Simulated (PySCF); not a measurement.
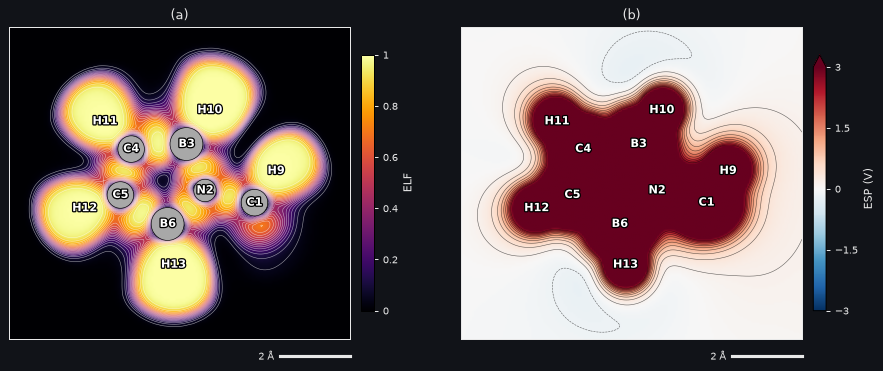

The picture shows: C3H7B2N (SMILES CN1BC=CB1). (a) electron localisation function; (b) electrostatic potential on the plane of atoms B3, N2 and B6. Grey discs cover the atomic cores in the ELF map.

Geometry: GFN2-xTB.

Computed with B3LYP/def2-SVPD, SCF density, gas phase (PySCF 2.14.0).

```yaml
atoms:
  - { symbol: C, position_ang: [-1.9333, 0.2498, 0.0287] }
  - { symbol: N, position_ang: [-0.4955, 0.0743, 0.0053] }
  - { symbol: B, position_ang: [0.4528, 1.0732, -0.3409] }
  - { symbol: C, position_ang: [1.8749, 0.4012, -0.2249] }
  - { symbol: C, position_ang: [1.7111, -0.8711, 0.1615] }
  - { symbol: B, position_ang: [0.1697, -1.1436, 0.3307] }
  - { symbol: H, position_ang: [-2.4134, -0.4025, -0.7058] }
  - { symbol: H, position_ang: [-2.3360, 0.0018, 1.0139] }
  - { symbol: H, position_ang: [-2.1914, 1.2825, -0.2039] }
  - { symbol: H, position_ang: [0.1651, 2.1653, -0.6428] }
  - { symbol: H, position_ang: [2.8431, 0.8477, -0.4117] }
  - { symbol: H, position_ang: [2.5331, -1.5581, 0.3168] }
  - { symbol: H, position_ang: [-0.3845, -2.1199, 0.6554] }
```

Q: Interpret the plot.

A: Atoms in the plane: C, N, B and H.
C–C (1.34 Å): the ELF peaks at about 0.95 between the atoms; a short, multiple covalent bond.
B–N (1.42 Å): the ELF peaks at about 0.95 between the atoms: a short, strongly polar bond.
C–N (1.45 Å): the ELF peaks at about 0.95 between the atoms (a shared electron pair).
C–B (1.57 Å): the ELF peaks at about 1 between the atoms, as expected for localised, covalent bonding.
C–H (1.08 Å): the ELF climbs to about 1 towards the hydrogen, as it does in any bond to H (a covalent bond by its length).
The potential has no marked negative region in this plane.

Time and hardware: the TDDFT B3LYP/def2-SVPD run behind this (13 atoms in its input) took 37 s (wall time) on one thread of Arm Neoverse N1, with a peak memory of 0.72 GiB. The host was shared with other jobs, which can slow a run.
